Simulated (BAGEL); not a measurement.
# C2H2F2 (vinylidene fluoride), step by step

Aim: a single-point energy (HF/def2-SVP), then energy and forces (CASPT2(2,2)/def2-SVP) of C2H2F2 (vinylidene fluoride). 

The calculation is run with BAGEL 1.2.2.

1 further run of the same task is left out (set aside as unsound or not needed).

### Step 1. The molecule

The species is C2H2F2 (6 atoms), meant as a singlet with charge 0. SMILES: `C=C(F)F`. All atoms were displaced at random from a relaxed shape.

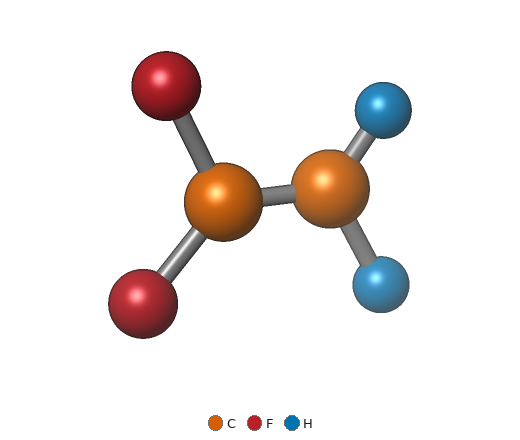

The structure, seen from a chosen angle (carbon orange, fluorine red, hydrogen blue).

### Step 2. A single-point energy at HF/def2-SVP (density fitting with svp-jkfit) (run 1)

Input file job.json:

```json
{ "bagel" : [

{
  "title" : "molecule",
  "basis" : "svp",
  "df_basis" : "svp-jkfit",
  "angstrom" : "false",
  "geometry" : [
    { "atom" : "C", "xyz" : [ -0.39619809,  0.81355544, -0.74918948 ] },
    { "atom" : "C", "xyz" : [  0.24640139, -0.71052379,  0.73158101 ] },
    { "atom" : "F", "xyz" : [ -1.11540896, -0.51366724,  2.99028939 ] },
    { "atom" : "F", "xyz" : [  1.88667044, -2.69920354,  0.64632602 ] },
    { "atom" : "H", "xyz" : [  0.59650717,  0.61291377, -2.77757237 ] },
    { "atom" : "H", "xyz" : [ -1.56653760,  2.27246936, -0.48837515 ] }
  ]
},
{ "title" : "hf" },
{ "title" : "print", "file" : "orbitals.molden", "orbitals" : "true" }

]}
```

On the command line:

```
BAGEL_NUM_THREADS=1 BAGEL job.json > job.out
```

Output:

```text
* using 1 threads per process

  ===============================================================
  ===============================================================

  *** Geometry ***

  { "atom" : "C", "xyz" : [     -0.396198,      0.813555,     -0.749189 ] },
  { "atom" : "C", "xyz" : [      0.246401,     -0.710524,      0.731581 ] },
  { "atom" : "F", "xyz" : [     -1.115409,     -0.513667,      2.990289 ] },
  { "atom" : "F", "xyz" : [      1.886670,     -2.699204,      0.646326 ] },
  { "atom" : "H", "xyz" : [      0.596507,      0.612914,     -2.777572 ] },
  { "atom" : "H", "xyz" : [     -1.566538,      2.272469,     -0.488375 ] },

  Number of auxiliary basis functions:      340

  Since a DF basis is specified, we compute 2- and 3-index integrals:
    o Being stored without compression. Storage requirement is 0.012 GB

  Number of basis functions:       66
  Number of electrons      :       32

    * METHOD: MOLECULE                             0.09

  *** RHF ***

  === Nuclear Repulsion ===
   117.7195498835

      * DIIS with orbital gradients will be used.

  === RHF iteration (svp) ===
      0       -275.27617718          0.02261150           0.02
      1       -275.40720888          0.01319970           0.02
      2       -275.45369028          0.00214734           0.02
      3       -275.45563262          0.00071293           0.02
      4       -275.45586657          0.00018358           0.02
      5       -275.45588538          0.00004989           0.02
      6       -275.45588722          0.00002602           0.02
      7       -275.45588755          0.00000550           0.02
      8       -275.45588756          0.00000237           0.02
      9       -275.45588757          0.00000078           0.02
     10       -275.45588757          0.00000026           0.02
     11       -275.45588757          0.00000009           0.02
     12       -275.45588757          0.00000003           0.02
     13       -275.45588757          0.00000001           0.02
     14       -275.45588757          0.00000000           0.02
    * SCF iteration converged.

    * Permanent dipole moment:
           (    0.033756,    -0.479626,     0.672886) a.u.

    * METHOD: HF                                   0.34

    * METHOD: PRINT                                0.02

  ===============================================================
```

Run time: 0.82 s. Hardware: 1 thread of AMD EPYC 7R43 (Zen 3), shared host; peak memory 0.14 GiB.

### Step 3. Energy and forces at CASPT2(2,2)/def2-SVP (density fitting with svp-jkfit) (run 2)

Input file calc.json:

```json
{ "bagel" : [

{
  "title" : "molecule",
  "basis" : "svp",
  "df_basis" : "svp-jkfit",
  "geometry" : [
    { "atom" : "C", "xyz" : [    -0.39619809,     0.81355544,    -0.74918948 ] },
    { "atom" : "C", "xyz" : [     0.24640139,    -0.71052379,     0.73158101 ] },
    { "atom" : "F", "xyz" : [    -1.11540896,    -0.51366724,     2.99028939 ] },
    { "atom" : "F", "xyz" : [     1.88667044,    -2.69920354,     0.64632602 ] },
    { "atom" : "H", "xyz" : [     0.59650717,     0.61291377,    -2.77757237 ] },
    { "atom" : "H", "xyz" : [    -1.56653760,     2.27246936,    -0.48837515 ] }
  ]
},

{
  "title" : "hf"
},

{
  "title" : "force",
  "method" : [
    {
      "title" : "caspt2",
      "smith" : {
        "method" : "caspt2",
        "ms" : true,
        "xms" : true,
        "sssr" : true,
        "shift" : 0.2,
        "ncore" : 4
      },
      "nstate" : 1,
      "nact" : 2,
      "nclosed" : 15,
      "active" : [16, 18],
      "maxiter" : 200,
      "natocc" : true
    }
  ]
}

]}
```

On the command line:

```
BAGEL_NUM_THREADS=1 BAGEL calc.json > calc.out
```

Output:

```text
* using 1 threads per process

  ===============================================================
  ===============================================================

  *** Geometry ***

  { "atom" : "C", "xyz" : [     -0.396198,      0.813555,     -0.749189 ] },
  { "atom" : "C", "xyz" : [      0.246401,     -0.710524,      0.731581 ] },
  { "atom" : "F", "xyz" : [     -1.115409,     -0.513667,      2.990289 ] },
  { "atom" : "F", "xyz" : [      1.886670,     -2.699204,      0.646326 ] },
  { "atom" : "H", "xyz" : [      0.596507,      0.612914,     -2.777572 ] },
  { "atom" : "H", "xyz" : [     -1.566538,      2.272469,     -0.488375 ] },

  Number of auxiliary basis functions:      340

  Since a DF basis is specified, we compute 2- and 3-index integrals:
    o Being stored without compression. Storage requirement is 0.012 GB

  Number of basis functions:       66
  Number of electrons      :       32

    * METHOD: MOLECULE                             0.10

  *** RHF ***

  === Nuclear Repulsion ===
   117.7195498835

      * DIIS with orbital gradients will be used.

  === RHF iteration (svp) ===
      0       -275.27617718          0.02261150           0.02
      1       -275.40720888          0.01319970           0.02
      2       -275.45369028          0.00214734           0.02
      3       -275.45563262          0.00071293           0.02
      4       -275.45586657          0.00018358           0.02
      5       -275.45588538          0.00004989           0.02
      6       -275.45588722          0.00002602           0.02
      7       -275.45588755          0.00000550           0.02
      8       -275.45588756          0.00000237           0.02
      9       -275.45588757          0.00000078           0.02
     10       -275.45588757          0.00000026           0.02
     11       -275.45588757          0.00000009           0.02
     12       -275.45588757          0.00000003           0.02
     13       -275.45588757          0.00000001           0.02
     14       -275.45588757          0.00000000           0.02
    * SCF iteration converged.

    * Permanent dipole moment:
           (    0.033756,    -0.479626,     0.672886) a.u.

    * METHOD: HF                                   0.35

  The gradients will be computed analytically.
  ---------------------------
      CASSCF calculation
  ---------------------------

    ==== Active orbitals : =====
         Orbital 16
         Orbital 18
    ============================

    * nstate   :      1
    * nclosed  :     15
    * nact     :      2
    * nvirt    :     49
  === CASSCF iteration (svp) ===

    * Using the second-order algorithm

      0  0      -275.46073862     9.83e-04      0.01

      1  0      -275.47400588     1.27e-03      0.10

      2  0      -275.47859880     4.81e-04      0.11

      3  0      -275.47877529     9.58e-05      0.11

      4  0      -275.47877813     2.12e-05      0.11

      5  0      -275.47877819     5.66e-06      0.12

      6  0      -275.47877820     1.58e-06      0.11

      7  0      -275.47877820     4.44e-07      0.11

      8  0      -275.47877820     1.25e-07      0.10

      9  0      -275.47877820     3.49e-08      0.10

     10  0      -275.47877820     9.79e-09      0.08

    * Second-order optimization converged. *

     guess   0:   closed 1.                   open ..

  === FCI iteration ===

      0  0      -275.45529990     7.19e-02      0.00
      1  0      -275.47872025     2.89e-03      0.00
      2  0 *    -275.47877820     3.83e-16      0.00

     * ci vector, state   0, <S^2> = 0.0000
       2.     0.9869086551
       .2    -0.1612802112

  === DF-CASPT2Grad calculation ===

    * freezing 4 orbitals

    * Approximate memory requirement for SMITH calulation per MPI process:
      o Storage requirement for T-amplitude, lambda, and residual is 0.01 GB
      o Storage requirement for MO integrals is 0.00 GB
      o Storage requirement for SMITH-computed gradient tensors is 0.00 GB
    * Calculating and saving rdm4

    * Zeroth order energy : state  0       -0.8835977233

    * CASPT2 iteration is performed using redundant basis

      ---- iteration ----

        0    -0.57667028     0.00380287      0.04
        1    -0.57720932     0.00036844      0.04
        2    -0.57721638     0.00003441      0.04
        3    -0.57721647     0.00000587      0.04
        4    -0.57721648     0.00000082      0.04
        5    -0.57721648     0.00000013      0.05
        6    -0.57721648     0.00000001      0.05
        7    -0.57721648     0.00000000      0.05

      -------------------

    * CASPT2 energy : state  0     -276.0828895080
        w/o shift correction       -276.0559946717
        reference weight              0.8814656308

      ---- iteration ----

        0    -0.68997066     0.00434326      0.04
        1    -0.69068442     0.00042850      0.04
        2    -0.69069410     0.00004011      0.04
        3    -0.69069423     0.00000686      0.04
        4    -0.69069424     0.00000096      0.04
        5    -0.69069424     0.00000015      0.04
        6    -0.69069424     0.00000002      0.05
        7    -0.69069424     0.00000000      0.05

      -------------------

    * CASPT2 energy:  -276.082889507954
    * Permanent dipole moment: CASPT2 unrelaxed
           (    0.044362,    -0.486859,     0.679418) a.u.

  === CASSCF Z-vector iteration ===

         0      0.0011560122     0.0133612751      0.02
         1      0.0002706918     0.0036842938      0.02
         2      0.0001247928     0.0021512426      0.02
         3      0.0000432829     0.0003943670      0.02
         4      0.0000147209     0.0000494381      0.02
         5      0.0000042541     0.0000645416      0.02
         6      0.0000022057     0.0000073030      0.02
         7      0.0000012391     0.0000034229      0.02
         8      0.0000006814     0.0000022768      0.02
         9      0.0000004239     0.0000007825      0.03
        10      0.0000002638     0.0000002933      0.03
        11      0.0000001698     0.0000006129      0.03
        12      0.0000001034     0.0000002425      0.03
        13      0.0000000514     0.0000001550      0.03
        14      0.0000000177     0.0000000719      0.03
        15      0.0000000047     0.0000000111      0.03
        16      0.0000000014     0.0000000013      0.03
    * Permanent dipole moment: CASPT2 relaxed
           (    0.014723,    -0.386606,     0.566286) a.u.

  * Nuclear energy gradient

    o Atom   0
        x         -0.0259024100
        y         -0.1233346012
        z          0.2969265196
    o Atom   1
        x         -0.0475327952
        y          0.2000003838
        z         -0.2371488486
    o Atom   2
        x         -0.0366031508
        y          0.0277305485
        z          0.0088042156
    o Atom   3
        x          0.0325483959
        y         -0.0377322524
        z         -0.0048412508
    o Atom   4
        x          0.0257507952
        y         -0.0108421223
        z         -0.0487279574
    o Atom   5
        x          0.0517391649
        y         -0.0558219565
        z         -0.0150126784

    * METHOD: FORCE                                3.42

  ===============================================================
```

It took 4.2 s on 1 thread of AMD EPYC 7R43 (Zen 3), shared host; peak memory 0.16 GiB.

### Step 4. Summary of results

```
                                                                            quantity          value
                                                    run 1, HF/def2-SVP: total energy  -275.45589 Eh
                                                   run 1, HF/def2-SVP: dipole moment         2.10 D
                                                     run 1, HF/def2-SVP: HOMO energy      -12.10 eV
                                                     run 1, HF/def2-SVP: LUMO energy        5.25 eV
                                                   run 1, HF/def2-SVP: HOMO–LUMO gap       17.35 eV
                                           run 2, CASPT2(2,2)/def2-SVP: total energy  -276.08289 Eh
run 2, CASPT2(2,2)/def2-SVP: dipole moment (of the density that the program reports)         1.74 D
                               run 2, CASPT2(2,2)/def2-SVP: largest force on an atom    16.587 eV/Å
```
